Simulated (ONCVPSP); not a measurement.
## Pseudopotential generation for Lu

- system: lutetium (Lu, Z = 71), core [Kr] 4d10, reference valence 4f14 5s2 5p6 5d1 (an ion of charge +2), valence charge 25.
- method: ONCV potential, LDA (Perdew-Zunger), scalar-relativistic, made with ONCVPSP 4.0.1

**Input file**
```
# ATOM AND REFERENCE CONFIGURATION
# atsym  z   nc   nv     iexc    psfile
  Lu 71.00    9    4        3      upf
#
#   n    l    f
    1    0    2.00
    2    0    2.00
    2    1    6.00
    3    0    2.00
    3    1    6.00
    3    2   10.00
    4    0    2.00
    4    1    6.00
    4    2   10.00
    4    3   14.00
    5    0    2.00
    5    1    6.00
    5    2    1.00
#
# PSEUDOPOTENTIAL AND OPTIMIZATION
# lmax
    3
#
#   l,   rc,      ep,       ncon, nbas, qcut
    0    1.85    0.00    4    8    6.60
    1    1.95    0.00    4    7    5.70
    2    2.65    0.00    4    9    6.90
    3    1.15    0.00    4    8   16.50
#
# LOCAL POTENTIAL
# lloc, lpopt,  rc(5),   dvloc0
    4    5    0.85   -1.00
#
# VANDERBILT-KLEINMAN-BYLANDER PROJECTORs
# l, nproj, debl
    0    2    2.40
    1    1    0.60
    2    2    1.00
    3    2    3.90
#
# MODEL CORE CHARGE
# icmod, fcfact, rcfact
    2    0.30    1.00
#
# LOG DERIVATIVE ANALYSIS
# epsh1, epsh2, depsh
   -4.00    5.00    0.02
#
# OUTPUT GRID
# rlmax, drl
    6.00    0.01
#
# TEST CONFIGURATIONS
# ncnf
    4
# nvcnf
#   n    l    f
    5
    4    3   14.00
    5    0    2.00
    5    1    6.00
    5    2    1.00
    6    0    2.00
#
    5
    4    3   14.00
    5    0    2.00
    5    1    6.00
    5    2    1.00
    6    0    1.00
#
    4
    4    3   14.00
    5    0    2.00
    5    1    6.00
    5    2    0.00
#
    5
    4    3   14.00
    5    0    2.00
    5    1    6.00
    5    2    1.00
    6    1    2.00
#
```

Hardware: 1 CPU thread, shared host.

Run as:
```bash
oncvpsp.x < Lu.dat > Lu.out
```

**The program's output (extracts)**
```
ONCVPSP  (Optimized Norm-Conservinng Vanderbilt PSeudopotential)
scalar-relativistic version 4.0.1

#   n    l    f        energy (Ha)
    1    0    2.00    -2.3227942E+03
    2    0    2.00    -3.9588884E+02
    2    1    6.00    -3.4847181E+02
    3    0    2.00    -9.0117235E+01
    3    1    6.00    -7.5890439E+01
    3    2   10.00    -5.8782541E+01
    4    0    2.00    -1.8352365E+01
    4    1    6.00    -1.3682028E+01
    4    2   10.00    -7.5906275E+00
    4    3   14.00    -9.0564159E-01
    5    0    2.00    -2.7949171E+00
    5    1    6.00    -1.7120561E+00
    5    2    1.00    -5.6370153E-01

Reference configufation results
  iterations    36
  all-electron total energy (Ha)   -1.45537496D+04

Begin loop to  construct optimized pseudo wave functions
and semi-local pseudopoentials for all angular momenta

WARNING wellstate: moderately localized bound state found for n= 6 l=  0
WARNING scattering state with energy  0.05000000
WARNING will be used for the first projector

   Wellstate for l =  0  n =  7
     eigenvalue =   0.0500
     asymptotic potential =   0.5500
     half-point radius =  5.0087

Calculating optimized projector #   1

 for l=   0

    Fraction of norm inside rc  0.944199
    Optimizing pswf for qcut=   6.60 a_B^-1,  ecut=  21.75 Ha
    Residual kinetic energy error=  4.02D-06 Ha

    Energy error per electron        Cutoff
         Ha          eV             Ha
         0.01000     0.27211       11.54
         0.00100     0.02721       15.57
         0.00010     0.00272       18.34
         0.00001     0.00027       20.64

Calculating optimized projector #   2

 for l=   0

    Fraction of norm inside rc  0.058268
    Optimizing pswf for qcut=   6.60 a_B^-1,  ecut=  21.75 Ha
    Residual kinetic energy error=  6.46D-06 Ha

    Energy error per electron        Cutoff
         Ha          eV             Ha
         0.01000     0.27211        9.20
         0.00100     0.02721       14.64
         0.00010     0.00272       18.23
         0.00001     0.00027       21.12

Calculating optimized projector #   1

 for l=   1

    Fraction of norm inside rc  0.872944
    Optimizing pswf for qcut=   5.71 a_B^-1,  ecut=  16.29 Ha
    Residual kinetic energy error=  1.82D-05 Ha

    Energy error per electron        Cutoff
         Ha          eV             Ha
         0.01000     0.27211        7.05
         0.00100     0.02721        9.00
         0.00010     0.00272       11.18
         0.00001     0.00027       24.07

   Wellstate for l =  2  n =  7
     eigenvalue =   0.4363
     asymptotic potential =   0.9363
     half-point radius =  6.2423

Calculating optimized projector #   1

 for l=   2

    Fraction of norm inside rc  0.720036
    Optimizing pswf for qcut=   6.90 a_B^-1,  ecut=  23.82 Ha
    Residual kinetic energy error=  9.10D-10 Ha

    Energy error per electron        Cutoff
         Ha          eV             Ha
         0.01000     0.27211        8.34
         0.00100     0.02721       11.58
         0.00010     0.00272       14.45
         0.00001     0.00027       16.88

Calculating optimized projector #   2

 for l=   2

    Fraction of norm inside rc  0.113169
    Optimizing pswf for qcut=   6.90 a_B^-1,  ecut=  23.82 Ha
    Residual kinetic energy error=  7.79D-10 Ha

    Energy error per electron        Cutoff
         Ha          eV             Ha
         0.01000     0.27211        7.92
         0.00100     0.02721       11.24
         0.00010     0.00272       14.22
         0.00001     0.00027       16.77

   Wellstate for l =  3  n =  6
     eigenvalue =   2.9944
     asymptotic potential =   3.4944
     half-point radius =  2.4966

Calculating optimized projector #   1

 for l=   3

    Fraction of norm inside rc  0.873683
    Optimizing pswf for qcut=  16.49 a_B^-1,  ecut= 136.00 Ha
    Residual kinetic energy error=  1.09D-06 Ha

    Energy error per electron        Cutoff
         Ha          eV             Ha
         0.01000     0.27211       96.33
         0.00100     0.02721      109.32
         0.00010     0.00272      119.53
         0.00001     0.00027      127.52

Calculating optimized projector #   2

 for l=   3

    Fraction of norm inside rc  0.053852
    Optimizing pswf for qcut=  16.49 a_B^-1,  ecut= 136.00 Ha
    Residual kinetic energy error=  2.43D-06 Ha

    Energy error per electron        Cutoff
         Ha          eV             Ha
         0.01000     0.27211       90.81
         0.00100     0.02721      107.54
         0.00010     0.00272      120.25
         0.00001     0.00027      130.13

Construct Vanderbilt / Kleinmman-Bylander projectors

B matrix Hermiticity error, ll=   0
   1   2   -2.9284E-04

  Orthonormal projector coefficients  2.0984E+01  1.6782E+00

B matrix Hermiticity error, ll=   2
   1   2   -5.6132E-05

  Orthonormal projector coefficients  9.1101E+00  5.9850E-01

B matrix Hermiticity error, ll=   3
   1   2   -7.8984E-04

  Orthonormal projector coefficients -1.8718E+01 -6.7009E+00

Model core correction analysis
  based on d2Exc/dn_idn_j

d2excae - all-electron derivatives

   -2.084104D-02   -1.163882D-02   -8.716249D-03   -3.554184D-03
   -1.163879D-02   -2.424543D-02   -2.156992D-02   -1.009525D-02
   -8.716223D-03   -2.156964D-02   -2.221263D-02   -1.481226D-02
   -3.553933D-03   -1.009489D-02   -1.481072D-02   -2.769626D-02

d2excps - pseudofunction derivatives with no core correction

   -3.884344D-02   -1.897165D-02   -1.273926D-02   -3.999888D-03
   -1.897182D-02   -2.413791D-02   -2.157809D-02   -1.037741D-02
   -1.273940D-02   -2.157786D-02   -2.234594D-02   -1.509953D-02
   -3.999698D-03   -1.037705D-02   -1.509793D-02   -2.794835D-02

rms 2nd derivative error    5.389893E-03

amplitude prefactor, scale prefactor
    2.5796    1.4891

d2excps - pseudofunction derivatives with core correction

   -2.758226D-02   -1.493931D-02   -1.065370D-02   -3.702652D-03
   -1.493940D-02   -2.148449D-02   -2.008575D-02   -1.008166D-02
   -1.065378D-02   -2.008549D-02   -2.136269D-02   -1.488525D-02
   -3.702448D-03   -1.008128D-02   -1.488363D-02   -2.789424D-02

rms 2nd derivative error    2.339660E-03

Pseudoatom total energy -265.847630

Diagnostic tests using Vanderbilt-Kleinman-Bylander pseudopotentials
  1 or more projectors used as specified by nproj input data

   l    rcore       rmatch      e in        delta e   norm test  slope test

   0   1.8607902   1.9172879  -2.7949171   0.0000024   1.0001897   1.0001834
   0   1.8607902   1.9172879   0.0500000   0.0000222   1.0002213   1.0002213

   1   1.9520065   2.0112737  -1.7120561  -0.0000022   0.9999965   1.0000032

   2   2.6642579   2.7451505  -0.5637015  -0.0000001   1.0000406   1.0000474
   2   2.6642579   2.7451505   0.4362985   0.0000081   1.0001510   1.0001510

   3   1.1530787   1.1880887  -0.9056416  -0.0000025   1.0003766   1.0003713
   3   1.1530787   1.1880887   2.9943584   0.0002401   1.0004637   1.0004637

 Testing for bound ghosts
   n   l    E NL Schr. Eq   E Basis Diag.   E Cutoff

       0                       -8.739645     76.36  WARNING - GHOST(-)
   1   0       -2.794915       -2.794909     76.36

       1                       -2.400495     40.85  WARNING - GHOST(-)
   2   1       -1.712058       -1.712013     40.85

   3   2       -0.563702       -0.563566     62.46

   4   3       -0.905644       -0.904244    292.72

 Testing for highly-localized positive-energy ghosts
       l    <radius>/rc     E Basis Diag.   E Cutoff

Test configuration 0

   n   l     f        eae           eps        diff
   1   0  2.0000-2322.79415777
   2   0  2.0000 -395.88884211
   2   1  6.0000 -348.47180581
   3   0  2.0000  -90.11723465
   3   1  6.0000  -75.89043903
   3   2 10.0000  -58.78254091
   4   0  2.0000  -18.35236483
   4   1  6.0000  -13.68202768
   4   2 10.0000   -7.59062749
   4   3 14.0000   -0.90564159   -0.90564407   -2.48D-06
   5   0  2.0000   -2.79491709   -2.79491467    2.42D-06
   5   1  6.0000   -1.71205609   -1.71205829   -2.20D-06
   5   2  1.0000   -0.56370153   -0.56370168   -1.46D-07

    Total energies and differences
      AE_ref= -1.45537496D+04  AE_tst= -1.45537496D+04  dif=  0.00D+00
      PS_ref= -2.65847630D+02  PS_tst= -2.65847630D+02  dif= -2.92D-11
      PSP excitation error=  2.92D-11

Test configuration 1

   n   l     f        eae           eps        diff
   1   0  2.0000-2322.24462109
   2   0  2.0000 -395.34266770
   2   1  6.0000 -347.92541371
   3   0  2.0000  -89.57261910
   3   1  6.0000  -75.34579675
   3   2 10.0000  -58.23786840
   4   0  2.0000  -17.80719444
   4   1  6.0000  -13.13668370
   4   2 10.0000   -7.04515956
   4   3 14.0000   -0.36039923   -0.35771889    2.68D-03
   5   0  2.0000   -2.24860612   -2.24829763    3.08D-04
   5   1  6.0000   -1.16788353   -1.16799269   -1.09D-04
   5   2  1.0000   -0.07052636   -0.07065106   -1.25D-04
   6   0  2.0000   -0.17667986   -0.17665011    2.98D-05

    Total energies and differences
      AE_ref= -1.45537496D+04  AE_tst= -1.45545270D+04  dif= -7.77D-01
      PS_ref= -2.65847630D+02  PS_tst= -2.66625241D+02  dif= -7.78D-01
      PSP excitation error=  2.16D-04

Test configuration 2

   n   l     f        eae           eps        diff
   1   0  2.0000-2322.49680190
   2   0  2.0000 -395.59350293
   2   1  6.0000 -348.17633018
   3   0  2.0000  -89.82300697
   3   1  6.0000  -75.59619321
   3   2 10.0000  -58.48825141
   4   0  2.0000  -18.05775154
   4   1  6.0000  -13.38728797
   4   2 10.0000   -7.29578155
   4   3 14.0000   -0.61095284   -0.60936276    1.59D-03
   5   0  2.0000   -2.49951151   -2.49937399    1.38D-04
   5   1  6.0000   -1.41839650   -1.41848250   -8.60D-05
   5   2  1.0000   -0.29956395   -0.29965950   -9.56D-05
   6   0  1.0000   -0.38564499   -0.38564051    4.48D-06

    Total energies and differences
      AE_ref= -1.45537496D+04  AE_tst= -1.45542484D+04  dif= -4.99D-01
      PS_ref= -2.65847630D+02  PS_tst= -2.66346563D+02  dif= -4.99D-01
      PSP excitation error=  1.62D-04

Test configuration 3

   n   l     f        eae           eps        diff
   1   0  2.0000-2323.23357127
   2   0  2.0000 -396.32961662
   2   1  6.0000 -348.91269873
   3   0  2.0000  -90.55326219
   3   1  6.0000  -76.32652389
   3   2 10.0000  -59.21938523
   4   0  2.0000  -18.78961652
   4   1  6.0000  -14.11985626
   4   2 10.0000   -8.02931326
   4   3 14.0000   -1.34381989   -1.34195111    1.87D-03
   5   0  2.0000   -3.23460458   -3.23327594    1.33D-03
   5   1  6.0000   -2.14091012   -2.14071677    1.93D-04

    Total energies and differences
      AE_ref= -1.45537496D+04  AE_tst= -1.45530068D+04  dif=  7.43D-01
      PS_ref= -2.65847630D+02  PS_tst= -2.65104524D+02  dif=  7.43D-01
      PSP excitation error= -3.08D-04

Test configuration 4

psatom: WARNING lschvkbb convergence error n,l,iter=   3   1   2
ea(ii),et,emin,emax -4.191697E-01 -4.610867E-01 -4.610867E-01 -4.610867E-01
run_config: WARNING for fully non-local PS atom, stg. 2
 WARNING no output for configuration 5
```

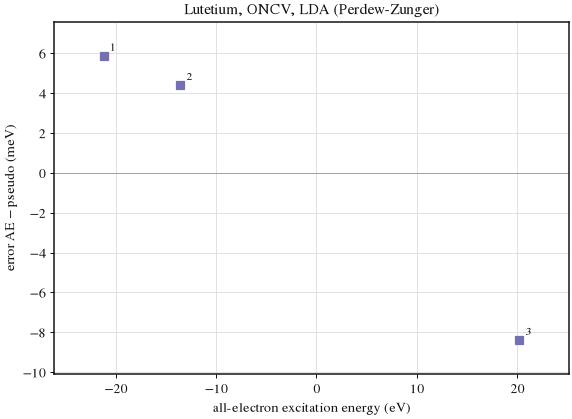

Errors, all-electron minus pseudo, of the energies of valence configurations relative to the unpolarised reference 4f14 5s2 5p6 5d1. Points: 1 = 4f14 5s2 5p6 5d1 6s2; 2 = 4f14 5s2 5p6 5d1 6s1; 3 = 4f14 5s2 5p6 5d0. Not all tests gave a result: 1 of 4 tests not solved.

- Worst configuration: 4f14 5s2 5p6 5d0 (charge +3): the error is -8.4 meV on an all-electron energy of +20.21 eV relative to the reference, or 0.041 %.
- Configurations within 10 meV and within 50 meV: 3 and 3 of 3.
- Errors in meV: 4f14 5s2 5p6 5d1 6s2: +5.9; 4f14 5s2 5p6 5d1 6s1: +4.4; 4f14 5s2 5p6 5d0: -8.4. The potential isn't sound: its ghost test gives GHOST(-) flagged for s at -237.8 eV, p at -65.3 eV; no localised positive-energy state flagged.

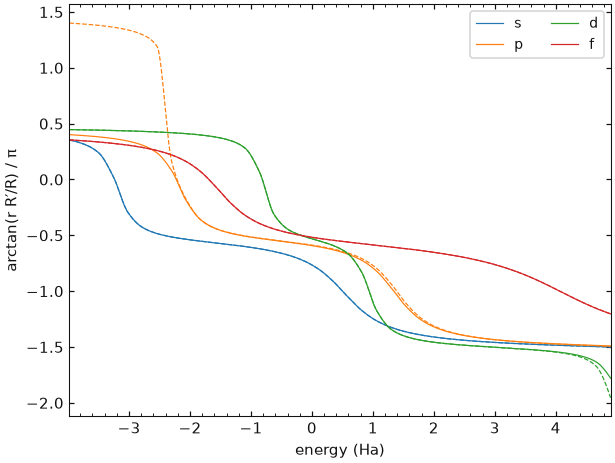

Unwrapped phase arctan(r R′/R) in units of π against energy, all-electron (solid) and pseudo (dashed); the pseudo phase is matched to the all-electron one at the reference energy. Here R(r) is the radial function. A near-vertical step is a level narrower than the spacing of the points behind the curves.

- Ghost states: Going away from the reference energies, the phases part by more than π/2 in: p at about -2.4 Ha (below its reference energy, pseudo phase higher, at the flagged ghost). Such a step is either a state that only one of the two atoms has or an ordinary level shifted in energy. The separate test gives: GHOST(-) flagged for s at -237.8 eV, p at -65.3 eV; no localised positive-energy state flagged. The other bound ghosts lie below the range of the plot.
- Range over which the phases agree within 0.05 rad: s: over the whole range drawn; p: between about -2.1 and 0.8 Ha; d: up to about 4.5 Ha; f: over the whole range drawn.

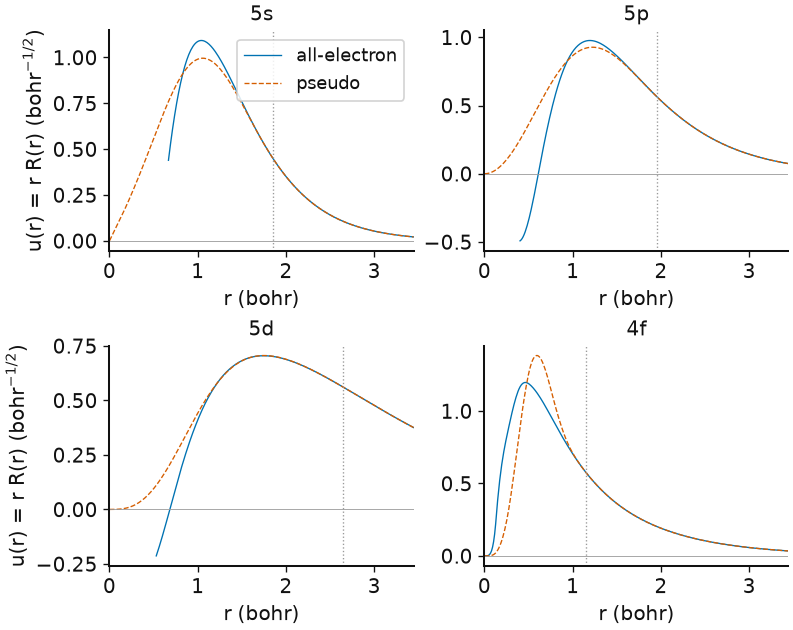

Pseudo-waves (dashed) against the all-electron radial functions (solid). Dotted lines mark the matching radii. The innermost oscillations of some all-electron curves aren't drawn. Pseudo-waves: 5s has no node; 5p has no node; 5d has no node; 4f has no node.

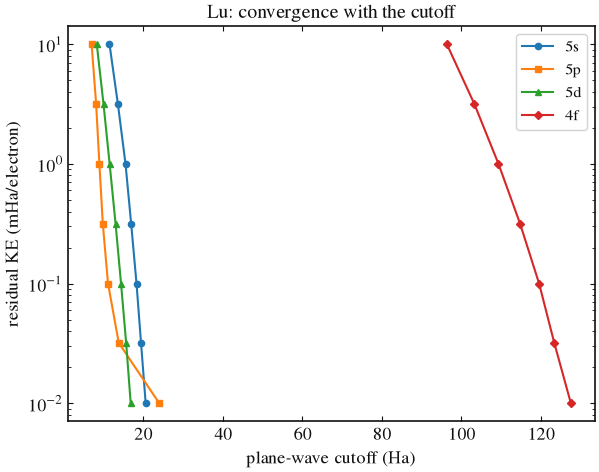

Residual kinetic energy of the pseudo-waves (the first of each channel, and further valence shells) beyond the plane-wave cutoff, as the generator prints it.

- Cutoffs for the occupied states: 109 Ha for 1 mHa and 120 Ha for 0.1 mHa per electron. The first is set by 4f.
- Hardest wave at 1 mHa per electron: 4f, with rc = 1.15 bohr and qcut = 16.5 1/bohr. The optimisation minimises, but can't always remove, the kinetic energy above qcut²/2 = 136.1 Ha, and a larger rc would as a rule soften the wave at some cost in transferability.
- Cutoffs for 1 mHa per electron: 4f: 109 Ha; 5s: 16 Ha; 5d: 12 Ha; 5p: 9.0 Ha.

**Summary**

- outcome: generated, with a ghost state
- cutoffs needed: 109 Ha and 120 Ha (the cutoffs at which the residual kinetic energy of the hardest occupied pseudo-wave falls to 1 and 0.1 mHa per electron)
- ghost test: GHOST(-) flagged for s at -237.8 eV, p at -65.3 eV; no localised positive-energy state flagged
- configuration tests: 1 of 4 tests not solved
- rms error of d²Exc/dni dnj: 5.39 mHa without and 2.34 mHa with the model core
- largest excitation error among the tests solved: -8.4 meV (all-electron minus pseudo) for 4f14 5s2 5p6 5d0
- range over which the phases arctan(r R′/R) at the test radius agree within 0.05 rad (a looser test near the poles than one of phase shifts): s: over the whole range computed; p: between about -2.1 and 0.8 Ha; d: up to about 4.5 Ha; f: over the whole range computed
- wall time: 4.9 s

**Remarks**

The potential has a bound ghost state, so it can't be used as it stands. Warnings of the program, in the generation or the tests: wellstate: moderately localized bound state found for n= 6 l= 0; psatom: WARNING lschvkbb convergence error n,l,iter= 3 1 2.
